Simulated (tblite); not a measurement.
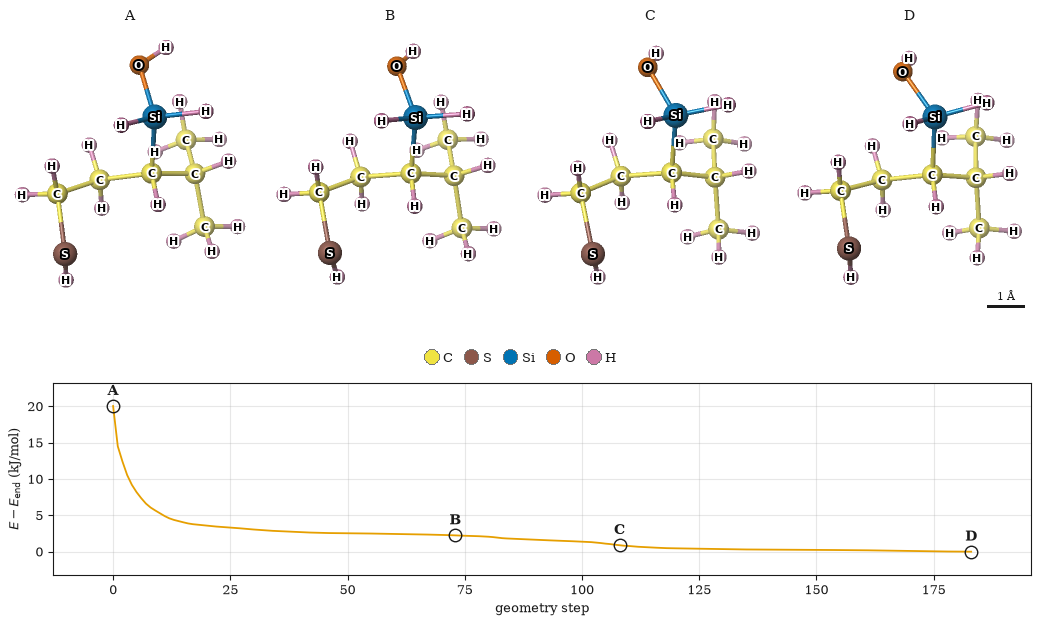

Frames of a relaxation of C$_{6}$H$_{16}$OSSi, marked on the history of the run. A ball-and-stick model, seen at a tilt.

Computed with GFN2-xTB geometry optimisation, gas phase in tblite 0.8.0. 

Describe the path.

An H atom moves most after the best rigid fit: 1.11 Å. By element the largest moves are H 1.11 Å, O 0.48 Å, C 0.34 Å, S 0.23 Å, Si 0.10 Å. Some distances before and after: C–C 1.569 → 1.532 Å, O–Si 1.654 → 1.628 Å, H–O 0.975 → 0.954 Å, C–Si 1.936 → 1.919 Å. Among the angles between lasting bonds that change: O–Si–H 109.4° → 100.5°, Si–O–H 116.3° → 122.2°, S–C–H 109.0° → 105.0°. Among other motions, groups turn about O–Si by about 30°. The energy falls by 20.0 kJ/mol in 183 geometry steps. The run took 2 s on 1 thread of Arm Neoverse V1, on a shared host. From step 0 to 73: an H atom moves most (0.43 Å), energy −17.8 kJ/mol. From step 73 to 108: an H atom moves most (0.48 Å), energy −1.35 kJ/mol. From step 108 to 183: an H atom moves most (0.35 Å), energy −0.89 kJ/mol.

```tsv
step	E − E(0), kJ/mol
0	0.00
1	-5.54
2	-7.64
3	-9.50
4	-10.84
5	-11.85
6	-12.68
7	-13.42
8	-13.96
9	-14.37
10	-14.76
19	-16.38
28	-16.88
37	-17.26
46	-17.48
56	-17.55
65	-17.66
74	-17.83
83	-18.18
92	-18.45
101	-18.69
110	-19.26
119	-19.57
128	-19.67
137	-19.74
147	-19.79
156	-19.82
165	-19.90
174	-19.99
183	-20.04
```
